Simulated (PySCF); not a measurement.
# CH$_{6}$AsNSi: geometry relaxation

- system: CH$_{6}$AsNSi
- method: PBE0-D3(BJ)/def2-SVP geometry optimisation, gas phase (PySCF 2.14.0)

It belongs to a series of runs on one base structure; here: H on Si replaced by CH=NH.

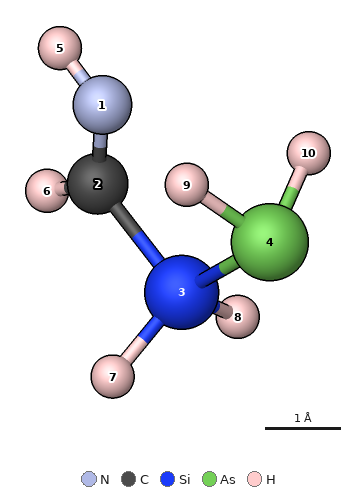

Fig. 1: The starting structure (ball-and-stick view, seen at a tilt; atoms are numbered from 1 in the order of the input).

The input:
```
{"job": {"xc": "PBE0", "basis": "def2-SVP", "d3": "d3bj", "grid": 1, "shake": 0.01, "kind": "geom"}, "charge": 0, "multiplicity": 1}
N      1.134660    -1.146440    -0.123630
C      1.139440     0.112710    -0.343540
Si    -0.480590     1.080010    -0.005690
As    -2.010980    -0.439520     0.735920
H      1.970450    -1.648580    -0.323100
H      2.035450     0.644170    -0.712270
H     -0.096630     2.126130     0.979200
H     -0.779740     1.781850    -1.257750
H     -1.015640    -1.229190     1.488270
H     -1.845990    -1.302080    -0.458460
```

The first line tells a small driver script what to run in PySCF; the rest is the geometry in Å.

Hardware: 1 CPU thread, shared host.

Launch command:
```bash
OMP_NUM_THREADS=1 python <driver script> task.json out
```

Log:
```
step   0  E = -2620.85883577  max force = 0.035893
step   1  E = -2620.86684089  max force = 0.007022
step   2  E = -2620.86716101  max force = 0.002868
step   3  E = -2620.86718812  max force = 0.001133
step   4  E = -2620.86720722  max force = 0.000988
step   5  E = -2620.86721042  max force = 0.000491
step   6  E = -2620.86721487  max force = 0.000730
step   7  E = -2620.86720555  max force = 0.001595
step   8  E = -2620.86720997  max force = 0.001069
step   9  E = -2620.86723395  max force = 0.000351
step  10  E = -2620.86724640  max force = 0.000357
optimisation converged
```

Trajectory as extended XYZ (Å, eV, eV/Å), 10 of the 11 frames kept, from step=0 to step=10:
```
10
Properties=species:S:1:pos:R:3:forces:R:3 step=0 energy=-71317.20148
N     1.1347   -1.1464   -0.1236   -1.5595   0.9538   0.2489
C     1.1394    0.1127   -0.3435    0.0106  -0.8800   0.1709
Si   -0.4806    1.0800   -0.0057    1.5987  -0.0055  -0.0383
As   -2.0110   -0.4395    0.7359   -1.8457   0.3710   0.5583
H     1.9705   -1.6486   -0.3231    1.4257  -0.2681  -0.3453
H     2.0354    0.6442   -0.7123    0.1581   0.1304  -0.1220
H    -0.0966    2.1261    0.9792   -0.2010   0.1323   0.2399
H    -0.7797    1.7818   -1.2577   -0.4283   0.2239  -0.4486
H    -1.0156   -1.2292    1.4883    0.7186  -0.3030   0.4317
H    -1.8460   -1.3021   -0.4585    0.1228  -0.3546  -0.6958
10
Properties=species:S:1:pos:R:3:forces:R:3 step=1 energy=-71317.41932
N     1.2320   -1.1749   -0.1455    0.0148  -0.2604  -0.0140
C     1.1842    0.0783   -0.3490    0.1020  -0.0192  -0.0196
Si   -0.4315    1.0396   -0.0028    0.3611  -0.0360  -0.0444
As   -2.1361   -0.3828    0.7604   -0.1075  -0.1197   0.0238
H     2.1478   -1.5932   -0.3784   -0.1565   0.2956   0.0512
H     2.0608    0.6533   -0.7268   -0.0686   0.0017  -0.0076
H    -0.1134    2.0868    1.0169   -0.0502   0.0350   0.0239
H    -0.8160    1.7387   -1.2659   -0.0804   0.0352  -0.0189
H    -1.1058   -1.1958    1.5421   -0.0315   0.0309  -0.0475
H    -1.9715   -1.2710   -0.4721    0.0168   0.0371   0.0531
10
Properties=species:S:1:pos:R:3:forces:R:3 step=2 energy=-71317.42803
N     1.2443   -1.1883   -0.1516    0.0336  -0.0929   0.0877
C     1.1830    0.0642   -0.3537   -0.0126   0.1475  -0.0438
Si   -0.4216    1.0309   -0.0018    0.0885  -0.0075  -0.0410
As   -2.1468   -0.3804    0.7621   -0.0526  -0.0086   0.0108
H     2.1825   -1.5461   -0.3706   -0.0249  -0.0341  -0.0404
H     2.0521    0.6446   -0.7356   -0.0115   0.0178   0.0202
H    -0.1127    2.0807    1.0206   -0.0060  -0.0065  -0.0008
H    -0.8260    1.7374   -1.2582   -0.0278   0.0066   0.0098
H    -1.1225   -1.2003    1.5372    0.0055  -0.0134   0.0063
H    -1.9817   -1.2636   -0.4694    0.0078  -0.0088  -0.0089
10
Properties=species:S:1:pos:R:3:forces:R:3 step=3 energy=-71317.42876
N     1.2444   -1.1801   -0.1388    0.0199   0.0147  -0.0488
C     1.1890    0.0724   -0.3522   -0.0583   0.0306   0.0247
Si   -0.4185    1.0298   -0.0022    0.0058   0.0280   0.0138
As   -2.1446   -0.3883    0.7601   -0.0040   0.0114  -0.0047
H     2.1717   -1.5487   -0.3809    0.0435  -0.0369   0.0287
H     2.0556    0.6534   -0.7379    0.0003  -0.0218  -0.0210
H    -0.1187    2.0819    1.0206   -0.0072  -0.0003   0.0018
H    -0.8356    1.7361   -1.2552   -0.0047  -0.0046   0.0075
H    -1.1208   -1.2075    1.5370    0.0024  -0.0104   0.0082
H    -1.9721   -1.2701   -0.4715    0.0023  -0.0106  -0.0102
10
Properties=species:S:1:pos:R:3:forces:R:3 step=4 energy=-71317.42928
N     1.2556   -1.1791   -0.1414   -0.0325   0.0508  -0.0046
C     1.1878    0.0737   -0.3541    0.0218  -0.0472   0.0041
Si   -0.4203    1.0294   -0.0004   -0.0122  -0.0089   0.0128
As   -2.1468   -0.3908    0.7598    0.0081   0.0001  -0.0088
H     2.1861   -1.5448   -0.3781    0.0109   0.0143   0.0039
H     2.0505    0.6577   -0.7434    0.0020   0.0028  -0.0131
H    -0.1216    2.0808    1.0233    0.0008  -0.0045   0.0022
H    -0.8419    1.7365   -1.2511    0.0009  -0.0031   0.0026
H    -1.1254   -1.2129    1.5377   -0.0012  -0.0023   0.0017
H    -1.9735   -1.2716   -0.4732    0.0014  -0.0021  -0.0008
10
Properties=species:S:1:pos:R:3:forces:R:3 step=6 energy=-71317.42949
N     1.2679   -1.1619   -0.1366    0.0250  -0.0375   0.0260
C     1.1875    0.0871   -0.3598    0.0036   0.0265  -0.0122
Si   -0.4279    1.0254    0.0059   -0.0166  -0.0038  -0.0046
As   -2.1426   -0.4138    0.7563    0.0102  -0.0070  -0.0050
H     2.2027   -1.5190   -0.3719   -0.0161   0.0041  -0.0110
H     2.0415    0.6748   -0.7630   -0.0061   0.0087   0.0023
H    -0.1353    2.0733    1.0346   -0.0015  -0.0035   0.0054
H    -0.8629    1.7344   -1.2388    0.0006   0.0067  -0.0019
H    -1.1202   -1.2351    1.5340    0.0003   0.0038  -0.0034
H    -1.9603   -1.2862   -0.4818    0.0007   0.0021   0.0044
10
Properties=species:S:1:pos:R:3:forces:R:3 step=7 energy=-71317.42924
N     1.3194   -1.1120   -0.1160    0.0313  -0.0820   0.0104
C     1.1831    0.1258   -0.3695    0.0092   0.0735  -0.0181
Si   -0.4556    1.0108    0.0239   -0.0233  -0.0078  -0.0158
As   -2.1304   -0.4864    0.7456   -0.0039  -0.0032   0.0151
H     2.2602   -1.4367   -0.3736   -0.0191  -0.0088   0.0082
H     2.0029    0.7330   -0.8129   -0.0190   0.0173   0.0009
H    -0.1859    2.0477    1.0697   -0.0066  -0.0033   0.0063
H    -0.9269    1.7265   -1.2038    0.0180   0.0130  -0.0025
H    -1.0978   -1.2963    1.5206    0.0139   0.0044  -0.0046
H    -1.9185   -1.3333   -0.5050   -0.0005  -0.0030   0.0002
10
Properties=species:S:1:pos:R:3:forces:R:3 step=8 energy=-71317.42936
N     1.3440   -1.0853   -0.1075    0.0187  -0.0549   0.0002
C     1.1788    0.1464   -0.3745    0.0047   0.0522  -0.0096
Si   -0.4724    1.0025    0.0318   -0.0115  -0.0068  -0.0210
As   -2.1215   -0.5265    0.7426   -0.0117  -0.0022   0.0211
H     2.2873   -1.3944   -0.3744   -0.0094  -0.0084   0.0104
H     1.9795    0.7655   -0.8361   -0.0147   0.0125  -0.0011
H    -0.2155    2.0316    1.0884   -0.0080  -0.0022   0.0058
H    -0.9570    1.7242   -1.1872    0.0179   0.0118  -0.0003
H    -1.0750   -1.3248    1.5107    0.0153   0.0026  -0.0050
H    -1.8978   -1.3602   -0.5148   -0.0012  -0.0046  -0.0004
10
Properties=species:S:1:pos:R:3:forces:R:3 step=9 energy=-71317.43001
N     1.3692   -1.0556   -0.1016   -0.0080   0.0101  -0.0103
C     1.1720    0.1696   -0.3807   -0.0029  -0.0041   0.0087
Si   -0.4937    0.9922    0.0379    0.0086  -0.0010  -0.0180
As   -2.1089   -0.5731    0.7447   -0.0127  -0.0007   0.0168
H     2.3155   -1.3476   -0.3755    0.0075  -0.0019   0.0046
H     1.9504    0.8039   -0.8589   -0.0001   0.0000  -0.0035
H    -0.2520    2.0101    1.1092   -0.0060   0.0001   0.0029
H    -0.9870    1.7249   -1.1711    0.0069   0.0033   0.0029
H    -1.0350   -1.3517    1.4953    0.0092  -0.0019  -0.0036
H    -1.8800   -1.3938   -0.5204   -0.0024  -0.0039  -0.0003
10
Properties=species:S:1:pos:R:3:forces:R:3 step=10 energy=-71317.43035
N     1.3805   -1.0415   -0.1004   -0.0092   0.0183  -0.0049
C     1.1684    0.1801   -0.3847   -0.0023  -0.0137   0.0084
Si   -0.5036    0.9870    0.0392    0.0078   0.0010  -0.0078
As   -2.1022   -0.5942    0.7500   -0.0025   0.0004   0.0081
H     2.3290   -1.3250   -0.3752    0.0061   0.0012  -0.0010
H     1.9370    0.8212   -0.8695    0.0042  -0.0031  -0.0020
H    -0.2688    1.9992    1.1176   -0.0025   0.0010   0.0004
H    -1.0008    1.7258   -1.1643   -0.0009  -0.0019   0.0012
H    -1.0109   -1.3637    1.4857    0.0023  -0.0027  -0.0024
H    -1.8783   -1.4099   -0.5194   -0.0032  -0.0005   0.0001
```

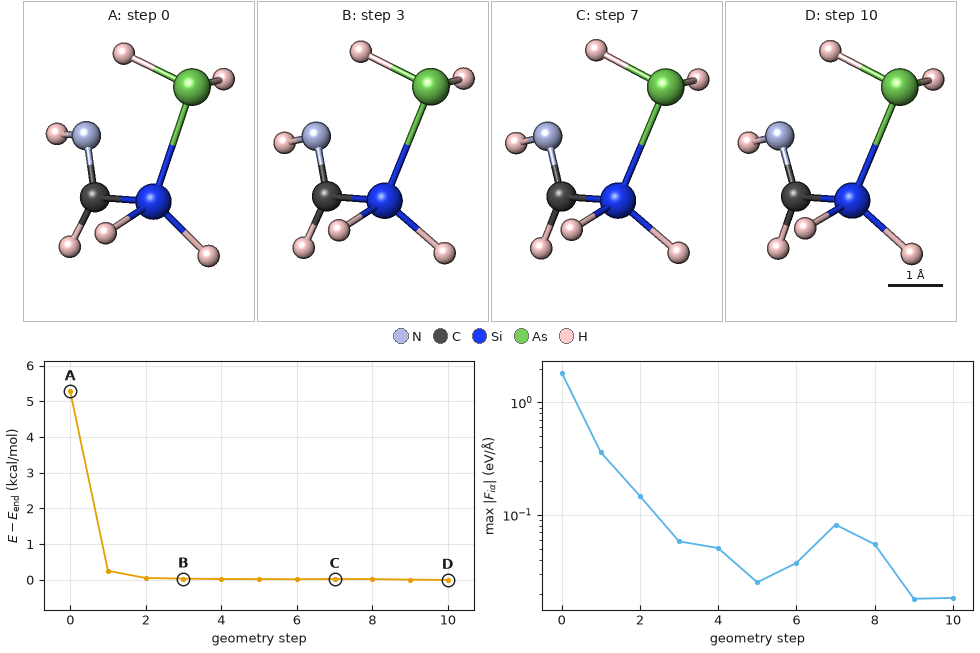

Fig. 2: Frames of the relaxation (ball-and-stick view, seen at a tilt) above the curves, on which the letters mark them (steps are counted from 0).

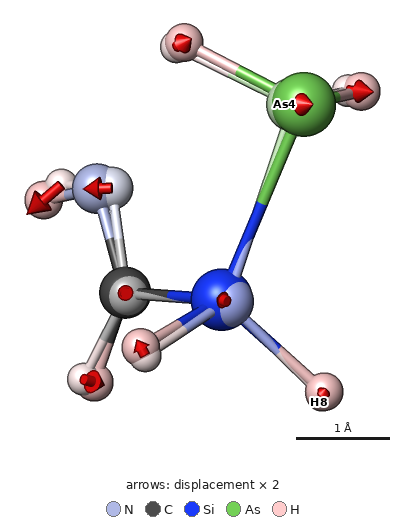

Fig. 3: Start (faint) and end (solid) with the displacements as red arrows, magnified 2 times (ball-and-stick view, seen at a tilt). The two geometries are laid on each other by the best rigid fit. After 10 geometry steps the energy has fallen by 5.28 kcal/mol. The largest force component goes from 1.8 to 0.018 eV/Å. The largest move after the best rigid fit is that of H5, 0.25 Å. Largest moves by element: H 0.25 Å, N 0.16 Å, As 0.16 Å, Si 0.09 Å, C 0.08 Å. Among the contacts that change: Si3–As4 2.281 → 2.358 Å, As4–H9 1.477 → 1.525 Å, As4–H10 1.482 → 1.525 Å, N1–H5 0.995 → 1.027 Å. Among the angles that change: As4–Si3–H8 117.4° → 110.4°, C2–N1–H5 117.3° → 111.0°, C2–Si3–As4 106.8° → 112.2°. (Atoms are counted from 1 in the order of the input.)

Results in brief:

```tsv
quantity	value
outcome	converged
total energy	−2620.867246 hartree
dipole moment	2.13 D
point group	C1
wall time	46 s
peak memory	0.46 GiB
```

Hardware: one thread of AMD EPYC 7R43. The machine was shared with other jobs.
